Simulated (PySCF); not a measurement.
Geometry relaxation of C₃H₆CuNS

- system: C₃H₆CuNS (Cu(CNMe)(SMe)), SMILES C[N+]#[C-]->[Cu][S]C
- method: PBE0-D3(BJ)/def2-SVP geometry optimisation, gas phase (PySCF 2.14.0)

It belongs to a series of runs on one base structure; here: anion: Cl to SMe.

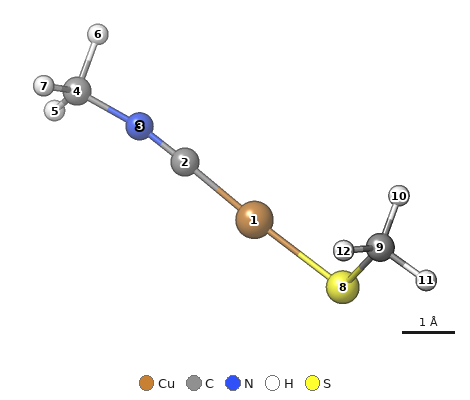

**Figure 1.** The input geometry (ball-and-stick view, seen at a tilt; atoms are numbered from 1 in the order of the input). Sticks mark near contacts.

**Input**
```
{"job": {"xc": "PBE0", "basis": "def2-SVP", "d3": "d3bj", "grid": 1, "maxiter": 40, "shake": 0.03, "kind": "geom"}, "charge": 0, "multiplicity": 1}
Cu     0.301850    -0.638910    -0.821600
C      0.223170    -0.583470     0.953840
N      0.192700    -0.602230     2.099380
C      0.373540    -0.621000     3.501310
H      0.765680    -1.559530     3.810640
H     -0.760440    -0.600050     3.886850
H      0.844620     0.235280     3.890370
S      0.327050    -0.599830    -3.023300
C     -0.436030     1.006730    -3.454590
H     -1.456800     1.071180    -3.110590
H     -0.458410     1.002760    -4.572120
H      0.198540     1.806330    -3.109200
```

The first line tells a small driver script what to run in PySCF; the rest is the geometry in Å.

Run as:
```bash
OMP_NUM_THREADS=1 python <driver script> task.json out
```

**Output**
```
step   0  E = -2210.32115813  max force = 0.101320
step   1  E = -2210.33624872  max force = 0.011446
step   2  E = -2210.33710947  max force = 0.005568
step   3  E = -2210.33733100  max force = 0.002345
step   4  E = -2210.33740170  max force = 0.001758
step   5  E = -2210.33744922  max force = 0.001549
step   6  E = -2210.33745868  max force = 0.000732
step   7  E = -2210.33746327  max force = 0.000214
optimisation converged
```

**Trajectory as extended XYZ (Å, eV, eV/Å), 8 frames, from step=0 to step=7**
```
12
Properties=species:S:1:pos:R:3:forces:R:3 step=0 energy=-60145.90226
Cu    0.3019   -0.6389   -0.8216   -0.1383   0.2442  -1.4879
C     0.2232   -0.5835    0.9538   -0.0014  -0.1599  -1.9131
N     0.1927   -0.6022    2.0994    0.9711   0.2019   2.9003
C     0.3735   -0.6210    3.5013   -5.2101  -0.5103  -0.6335
H     0.7657   -1.5595    3.8106    0.8259  -0.9780   0.4092
H    -0.7604   -0.6000    3.8868    2.3746  -0.0165  -0.2222
H     0.8446    0.2353    3.8904    1.1100   1.3439   0.4205
S     0.3271   -0.5998   -3.0233    0.0666  -0.2878   0.5831
C    -0.4360    1.0067   -3.4546    0.4720  -1.1524  -1.2008
H    -1.4568    1.0712   -3.1106   -0.5918   0.2764   0.3705
H    -0.4584    1.0028   -4.5721   -0.0088   0.2734   0.5566
H     0.1985    1.8063   -3.1092    0.1301   0.7649   0.2173
12
Properties=species:S:1:pos:R:3:forces:R:3 step=1 energy=-60146.31290
Cu    0.3001   -0.6428   -0.8735   -0.0817   0.1744  -0.5886
C     0.2269   -0.6060    0.9378   -0.0374  -0.1519   0.3610
N     0.1821   -0.6178    2.1045    0.0735   0.0557   0.1243
C     0.2878   -0.6252    3.5109   -0.3355  -0.0477  -0.1605
H     0.7716   -1.5589    3.8264    0.2029   0.0747   0.0819
H    -0.7046   -0.5952    3.9884   -0.0295   0.0409  -0.1724
H     0.8492    0.2601    3.8349    0.1691  -0.0665   0.1038
S     0.3478   -0.6261   -3.0464   -0.0265   0.0330   0.1847
C    -0.4198    0.9883   -3.4685    0.1179  -0.3323  -0.0312
H    -1.4501    1.0637   -3.0939    0.0023   0.0872   0.0694
H    -0.4607    1.0486   -4.5658    0.0095   0.0356  -0.0198
H     0.1853    1.8286   -3.1037   -0.0645   0.0970   0.0475
12
Properties=species:S:1:pos:R:3:forces:R:3 step=2 energy=-60146.33632
Cu    0.2980   -0.6361   -0.8947   -0.0489   0.1030  -0.2055
C     0.2442   -0.6164    0.9321   -0.0530  -0.1064   0.2863
N     0.2028   -0.6239    2.0997    0.1540   0.0344  -0.1401
C     0.2788   -0.6236    3.5043    0.0528  -0.0070  -0.0622
H     0.7718   -1.5458    3.8485    0.0181   0.0602  -0.0034
H    -0.7261   -0.5817    3.9383   -0.1445   0.0165   0.0442
H     0.8517    0.2525    3.8455    0.0017  -0.0628   0.0083
S     0.3433   -0.6347   -3.0520    0.0068  -0.0058   0.0521
C    -0.4180    0.9795   -3.4595    0.0273  -0.0839   0.0444
H    -1.4433    1.0650   -3.0687    0.0140   0.0260  -0.0036
H    -0.4678    1.0577   -4.5553   -0.0042   0.0150  -0.0217
H     0.1802    1.8248   -3.0873   -0.0240   0.0107   0.0011
12
Properties=species:S:1:pos:R:3:forces:R:3 step=3 energy=-60146.34235
Cu    0.2971   -0.6270   -0.9061   -0.0146   0.0419   0.0223
C     0.2651   -0.6267    0.9313   -0.0550  -0.0585   0.0628
N     0.2303   -0.6307    2.0980    0.1206   0.0280  -0.0603
C     0.2742   -0.6240    3.5027   -0.0289   0.0107   0.0509
H     0.7653   -1.5395    3.8652   -0.0423  -0.0019  -0.0145
H    -0.7462   -0.5734    3.9138    0.0576  -0.0073  -0.0123
H     0.8499    0.2450    3.8566   -0.0419  -0.0043  -0.0193
S     0.3375   -0.6380   -3.0548    0.0122  -0.0173  -0.0208
C    -0.4191    0.9760   -3.4572   -0.0112   0.0363   0.0227
H    -1.4419    1.0702   -3.0615   -0.0004  -0.0112  -0.0175
H    -0.4734    1.0620   -4.5529   -0.0037  -0.0004  -0.0041
H     0.1767    1.8234   -3.0840    0.0075  -0.0159  -0.0099
12
Properties=species:S:1:pos:R:3:forces:R:3 step=4 energy=-60146.34427
Cu    0.2966   -0.6198   -0.9064    0.0027   0.0125   0.0691
C     0.2794   -0.6326    0.9344   -0.0485  -0.0291  -0.0450
N     0.2513   -0.6348    2.1006    0.0904   0.0204  -0.0033
C     0.2740   -0.6260    3.5053    0.0095   0.0044   0.0280
H     0.7549   -1.5421    3.8779   -0.0264  -0.0171  -0.0107
H    -0.7512   -0.5711    3.8984   -0.0056  -0.0058   0.0143
H     0.8452    0.2416    3.8674   -0.0201   0.0129  -0.0152
S     0.3319   -0.6369   -3.0544    0.0053  -0.0108  -0.0237
C    -0.4216    0.9772   -3.4602   -0.0146   0.0465  -0.0029
H    -1.4447    1.0753   -3.0663   -0.0032  -0.0154  -0.0086
H    -0.4759    1.0619   -4.5563    0.0004  -0.0050   0.0029
H     0.1755    1.8246   -3.0894    0.0101  -0.0134  -0.0049
12
Properties=species:S:1:pos:R:3:forces:R:3 step=5 energy=-60146.34557
Cu    0.2962   -0.6104   -0.9021    0.0154  -0.0106   0.0525
C     0.2947   -0.6371    0.9394   -0.0337   0.0007  -0.0797
N     0.2766   -0.6380    2.1055    0.0382   0.0101   0.0285
C     0.2753   -0.6297    3.5107   -0.0231  -0.0032   0.0069
H     0.7419   -1.5498    3.8905   -0.0001  -0.0098   0.0007
H    -0.7570   -0.5707    3.8854    0.0037  -0.0030   0.0013
H     0.8411    0.2369    3.8818    0.0053   0.0091   0.0010
S     0.3245   -0.6332   -3.0520   -0.0038   0.0012  -0.0032
C    -0.4253    0.9808   -3.4671   -0.0076   0.0195  -0.0171
H    -1.4498    1.0812   -3.0777    0.0003  -0.0064   0.0024
H    -0.4768    1.0596   -4.5638    0.0036  -0.0044   0.0043
H     0.1740    1.8277   -3.0997    0.0020  -0.0031   0.0024
12
Properties=species:S:1:pos:R:3:forces:R:3 step=6 energy=-60146.34582
Cu    0.2961   -0.6073   -0.8991    0.0125  -0.0096   0.0200
C     0.2972   -0.6360    0.9408   -0.0227   0.0050  -0.0377
N     0.2833   -0.6371    2.1072    0.0188   0.0065   0.0160
C     0.2760   -0.6317    3.5126   -0.0129  -0.0054  -0.0056
H     0.7382   -1.5543    3.8921    0.0053  -0.0019   0.0022
H    -0.7577   -0.5718    3.8831   -0.0041  -0.0001  -0.0002
H     0.8413    0.2336    3.8878    0.0071   0.0012   0.0030
S     0.3221   -0.6311   -3.0500   -0.0043   0.0038   0.0044
C    -0.4266    0.9826   -3.4702   -0.0012   0.0009  -0.0096
H    -1.4519    1.0826   -3.0832    0.0004  -0.0004   0.0026
H    -0.4752    1.0582   -4.5671    0.0024  -0.0012   0.0020
H     0.1727    1.8294   -3.1031   -0.0013   0.0013   0.0028
12
Properties=species:S:1:pos:R:3:forces:R:3 step=7 energy=-60146.34595
Cu    0.2961   -0.6052   -0.8968    0.0063  -0.0044  -0.0051
C     0.2967   -0.6332    0.9413   -0.0110   0.0043   0.0033
N     0.2863   -0.6349    2.1079    0.0058   0.0028  -0.0006
C     0.2764   -0.6336    3.5134   -0.0040  -0.0039  -0.0060
H     0.7364   -1.5583    3.8909    0.0032   0.0022   0.0012
H    -0.7579   -0.5730    3.8822   -0.0016   0.0009  -0.0011
H     0.8430    0.2295    3.8921    0.0027  -0.0031   0.0022
S     0.3209   -0.6295   -3.0481   -0.0023   0.0031   0.0041
C    -0.4272    0.9837   -3.4720    0.0024  -0.0075   0.0006
H    -1.4535    1.0831   -3.0875   -0.0002   0.0021   0.0005
H    -0.4725    1.0577   -4.5690    0.0006   0.0013  -0.0005
H     0.1708    1.8309   -3.1037   -0.0020   0.0023   0.0013
```

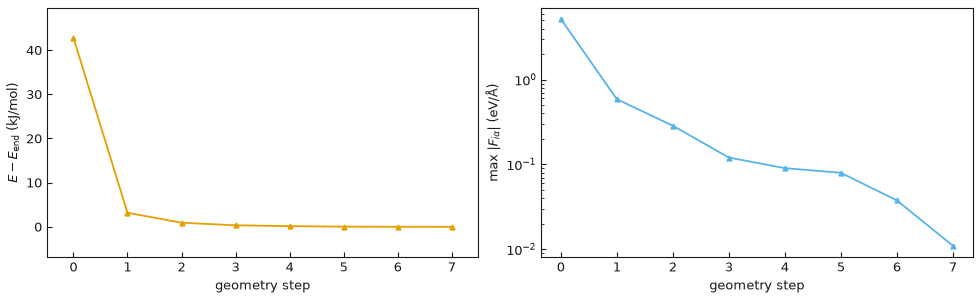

**Figure 2.** Progress of the relaxation, step by step (steps are counted from 0).

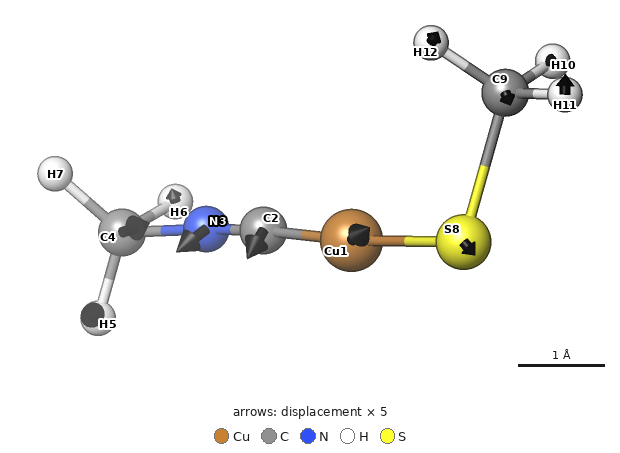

**Figure 3.** The starting structure with the displacements as black arrows, magnified 5 times (ball-and-stick view, seen at a tilt). The two geometries are laid on each other by the best rigid fit. N3 moves most after the best rigid fit: 0.099 Å. Largest moves by element: N 0.099 Å, C 0.096 Å, H 0.088 Å, Cu 0.081 Å, S 0.043 Å. Among the contacts that change: C4–H6 1.198 → 1.100 Å, Cu1–C2 1.778 → 1.838 Å, Cu1–S8 2.202 → 2.152 Å, C4–H7 1.052 → 1.100 Å. Among the angles that change: C2–N3–C4 171.1° → 179.8°, N3–C4–H6 101.4° → 110.0°, H5–C4–H7 116.5° → 109.0°. The energy falls by 42.8 kJ/mol in 7 geometry steps. The largest force component goes from 5.2 to 0.011 eV/Å. (Atoms are counted from 1 in the order of the input.)

**Key numbers**

| quantity | value |
| --- | --- |
| outcome | converged |
| total energy | −2210.337463 hartree |
| dipole moment | 9.46 D |
| point group | Cs |
| hardware | 1 CPU thread, shared host |
| wall time | 75 s |
| peak memory | 0.57 GiB |

Hardware: one thread of Arm Neoverse V1. The machine was shared with other jobs.
